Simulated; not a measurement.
## YRh: single-point calculation

The run: single-point calculation of YRh (Pm-3m, 2 atoms in the cell). Method and program: DFT, PBE, all-electron LAPW, scalar-relativistic, no spin polarisation.

It belongs to a series of runs on one base structure; here: reactant 2, LAPW.

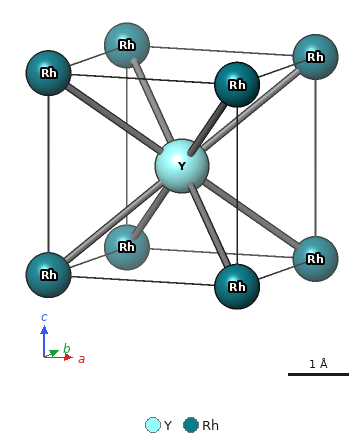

*The input geometry (ball-and-stick view of the cell of the calculation, seen slightly off an axis).*

Near neighbours in the crystal (not all of them lie inside the picture): Y has 8 Rh at 2.97 Å; Rh has 8 Y at 2.97 Å.

Input
```yaml
crystal:
  lattice:
    - [3.4334930019, 0.0, 0.0]
    - [0.0, 3.4334930019, 0.0]
    - [0.0, 0.0, 3.4334930019]
  atoms:
    - { symbol: "Y", position: [0.5, 0.5, 0.5] }
    - { symbol: Rh, position: [0.0, 0.0, 0.0] }
kpoints:
  mp_grid: { grid: [11, 11, 11] }
scf:
  occupations: { method: fermi_dirac, width: 0.05 }
hamiltonian:
  xc: pbe
  pseudopotentials: { kind: all_electron, lapw: { basis_error: 0.0005 } }
output:
  forces: true
  stress: true
  eigenvalues: true
```

Launch command:
```bash
dft run input.yaml --threads 2 --pin off --max-ram 5120MiB --backend cpu --events-out ev --progress --plain --runs-dir out
```

Log
```
LAPW: plane waves up to 7.613 Å⁻¹, error target 5.0e-4 eV per atom; small_component_spin mean_spin; Y in spheres of 1.437 Å, 29 of its electrons in bands, Dirac shells []; Rh in spheres of 1.536 Å, 17 of its electrons in bands, Dirac shells [] (how accurate: hamiltonian.pseudopotentials.lapw.basis_error, Limitations)
Engine: dft, x86_64-unknown-linux-gnu
Pseudopotentials: kind: all_electron
Pseudopotential: Y, LAPW, valence charge 29, lapw/all_electron/scalar/gaussian/Y, Koelling and Harmon's equation, gaussian nucleus
Pseudopotential: Rh, LAPW, valence charge 17, lapw/all_electron/scalar/gaussian/Rh, Koelling and Harmon's equation, gaussian nucleus
Functional definition: PBE
  parameter kappa = 0.804
  parameter beta = 0.06672455060314922
  exchange = pbe_x(kappa = kappa, mu = beta*pi^2/3)
  correlation = pbe_c(beta = beta)
Crystal: 2 atoms, lattice volume = 40.477 Å³
Basis set: ecut = 220.8253037784605 eV, 305 PW (Γ), exchange–correlation at level 2
Bands: 28, of which v1, the nominal top of the filled ones, is band 23 counted from 1 (22 counted from 0)
Symmetry: 48 space group operations
Space group: Pm-3m (ITA 221), of the structure as read, at distance tolerance 3.4e-5 Å
k-points: 56 of 1331
Non-local potential: Y, projectors of the file, none
Non-local potential: Rh, projectors of the file, none
Initial density: superposition of atomic densities (chi_scale 0.1, normalization cell, long waves kept (reshape's long-wave potential 0.00 eV rms))
Initial wavefunctions: plane waves of lowest kinetic energy (no species holds an atomic orbital)
Functional: x = pbe(κ = 0.804, μ = 0.2195149727645171), c = pbe(β = 0.06672455060314922)
iter 1 solved again at ethr=2.02e-4 eV; its pass at ethr=1.00e-1 eV (dr2=9.27e-2 eV) is discarded
SCF iter   1: F=—  HF=-222308.654592 eV  |F-HF|=—  |Δ(HF+E_count)|=         —  Δρ=1.90e-2  dr2=9.34e-2  ethr=2.02e-4  ⟨swp⟩=2.8  Hψ=10529  notcnv=0
preconditioner: auto → Resta (q_TF=auto, 2.787 Å⁻¹)  ε∞=5.4  [insulator: Δε(μ)=0.193 eV  Ē_g=11.847 eV  σ=0.050 eV  W_gap=0.74  n_scr=18 (ndim 8)  ℏωp=24.8 eV  f_vac=0.000  D(μ)=0.42/eV (n_scr^D=0)  ε∞_Penn≈5.4]
SCF iter   2: F=—  HF=-222309.488538 eV  |F-HF|=—  |Δ(HF+E_count)|=   8.34e-1  Δρ=4.66e-2  dr2=1.88e0  ethr=2.02e-4  ⟨swp⟩=3.0  Hψ=5363  notcnv=0  recentre
SCF iter   3: F=—  HF=-222308.338907 eV  |F-HF|=—  |Δ(HF+E_count)|=    1.15e0  Δρ=1.32e-2  dr2=1.38e-1  ethr=2.02e-4  ⟨swp⟩=3.0  Hψ=5309  notcnv=0
SCF iter   4: F=—  HF=-222308.312974 eV  |F-HF|=—  |Δ(HF+E_count)|=   2.59e-2  Δρ=7.16e-3  dr2=2.91e-2  ethr=2.02e-4  ⟨swp⟩=2.0  Hψ=4759  notcnv=0
iter 5 solved again at ethr=1.95e-6 eV; its pass at ethr=6.33e-5 eV (dr2=8.96e-4 eV) is discarded
SCF iter   5: F=—  HF=-222308.295676 eV  |F-HF|=—  |Δ(HF+E_count)|=   1.73e-2  Δρ=1.67e-3  dr2=8.98e-4  ethr=1.95e-6  ⟨swp⟩=2.0  Hψ=7851  notcnv=0
SCF iter   6: F=—  HF=-222308.293566 eV  |F-HF|=—  |Δ(HF+E_count)|=         —  Δρ=2.08e-3  dr2=4.10e-3  ethr=1.95e-6  ⟨swp⟩=3.0  Hψ=5018  notcnv=0
the basis was enlarged: its passes take 520.8 KiB over the memory plan, 2 of 2 planned eigensolver slots
SCF iter   7: F=—  HF=-222308.292481 eV  |F-HF|=—  |Δ(HF+E_count)|=   1.09e-3  Δρ=8.73e-4  dr2=7.17e-4  ethr=1.95e-6  ⟨swp⟩=2.0  Hψ=4721  notcnv=0
SCF iter   8: F=—  HF=-222308.292253 eV  |F-HF|=—  |Δ(HF+E_count)|=   2.28e-4  Δρ=1.99e-4  dr2=3.63e-5  ethr=1.56e-6  ⟨swp⟩=2.0  Hψ=4578  notcnv=0
SCF iter   9: F=—  HF=-222308.292239 eV  |F-HF|=—  |Δ(HF+E_count)|=   1.36e-5  Δρ=2.44e-5  dr2=2.07e-7  ethr=7.88e-8  ⟨swp⟩=2.0  Hψ=4722  notcnv=0
SCF iter  10: F=-222308.292239 eV  HF=-222308.292239 eV  |F-HF|=2.30e-9  |Δ(HF+E_count)|=   8.05e-8  Δρ=6.12e-6  dr2=1.43e-8  ethr=4.50e-10  ⟨swp⟩=2.7  Hψ=4767  notcnv=0
SCF 1 converged in 10 iterations: F = -222308.292239 eV  dr2 = 1.43e-8
```

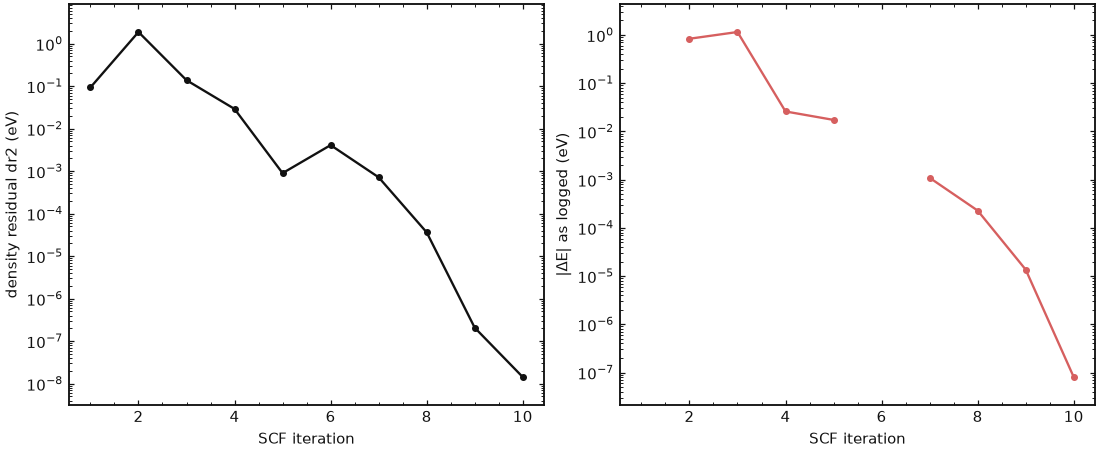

*Convergence of the self-consistent field: density residual dr2 and size of the energy change against the SCF iteration.*

The residual falls unevenly and jumps up by a factor of two or more 2 times on the way down.

```
SCF converged after 10 iterations
Free energy (F): -222308.292239 eV
Harris-Foulkes:  -222308.292239 eV  (|F-HF|=2.30e-9)
Internal energy: -222308.287596 eV  (E = F + TS)
E sigma→0 (E₀):  -222308.289918 eV
Entropy (-TS):   -0.004644 eV (-2.322 meV/atom)
Fermi energy:    17.163508 eV
--- Per-component energies (eV) ---
  E_band       = -3747.383859
  E_kinetic    = 230620.845881
  E_xc         = -6767.347753
  E_electrostatic = -446161.785724  (all electrons and nuclei)
  E_smearing   = -0.004644  (= −TS)
  E_closure    = 0.000000  (closes the sum)
  E_atoms      = -222294.758485  (free atoms, spherical and without spin; not in F)
  Σ components = -222308.292239   (vs F -222308.292239, Δ=0.00e0)
  Basis errors (estimates in eV, not in F): energy 1.1e-4 per atom: plane waves 9.1e-5 (4.7e-5 summed), levels above the bands 1.7e-54, relativity 2.7e-8, radial functions 2.1e-5, core shells 8.0e-7; eigenvalues (radial functions only) 1.1e-6; not estimated: angular momenta, meshes, grids; target (lapw.basis_error) 5.0e-4; muffin-tin radii Y 1.437 Å, Rh 1.536 Å
--- Forces (eV/Å), atoms counted from 1 ---
  atom   1  Y     -0.00000000     0.00000000     0.00000000
  atom   2  Rh    -0.00000000     0.00000000     0.00000000
  max |Σ_I F_I| component: 5.13e-30 eV/Å
--- Stress (GPa, compression-positive) ---
       -0.008531       0.000000       0.000000
        0.000000      -0.008531       0.000000
        0.000000       0.000000      -0.008531
  P = ⅓ Tr σ = -0.0085 GPa (-0.085 kbar)
--- Band table (eV; the first three rows and the last of 56) ---
  k-point 0: bands = ["-345.6439", "-263.3519", "-263.3519", "-263.3519", "-127.9651", "-127.9651", "-127.9591", "-127.9591", "-127.9591", "-60.7995", "-28.7045", "-28.7045", "-28.7045", "-25.0470", "-4.8723", "-4.8723", "-4.8723", "11.3578", "13.3974", "13.3974", "15.5437", "15.5437", "15.5437", "19.3468", "19.3468", "22.9353", "22.9353", "22.9353"]
  k-point 1: bands = ["-345.6439", "-263.3519", "-263.3519", "-263.3519", "-127.9651", "-127.9651", "-127.9591", "-127.9591", "-127.9591", "-60.7994", "-28.7072", "-28.7043", "-28.7043", "-25.0431", "-4.9149", "-4.8700", "-4.8700", "11.5118", "13.4557", "13.4977", "15.5281", "15.5281", "15.5674", "19.2234", "19.3867", "22.2976", "22.2976", "22.8707"]
  k-point 2: bands = ["-345.6439", "-263.3519", "-263.3519", "-263.3519", "-127.9651", "-127.9651", "-127.9591", "-127.9591", "-127.9591", "-60.7991", "-28.7144", "-28.7037", "-28.7037", "-25.0324", "-5.0274", "-4.8638", "-4.8638", "11.9538", "13.6230", "13.7697", "15.4893", "15.4893", "15.6325", "18.8846", "19.4165", "21.3095", "21.3095", "22.6979"]
  k-point 55: bands = ["-345.6439", "-263.3519", "-263.3519", "-263.3519", "-127.9651", "-127.9651", "-127.9591", "-127.9591", "-127.9591", "-60.7959", "-28.7261", "-28.7260", "-28.7260", "-24.9340", "-5.2478", "-5.2478", "-5.2468", "14.6777", "14.7732", "14.7732", "15.9804", "15.9804", "16.1598", "16.8527", "16.8527", "22.3359", "23.4939", "23.4939"]
```

Results in brief

| quantity | value |
| --- | --- |
| outcome | converged |
| space group (tolerance 0.01 Å) | Pm-3m (221) |
| electrons in bands (core shells apart) | 46 |
| free energy | −222308.2922 eV |
| Fermi energy | 17.164 eV |
| pressure | −0.01 GPa |
| largest force (length of the vector) | under 0.001 eV/Å |
| hardware | 2 threads of AMD EPYC (Zen 3), 24 GiB of memory available, shared host |
| wall time | 6.9 s (CPU time 13 s) |
| peak memory | 0.44 GiB |
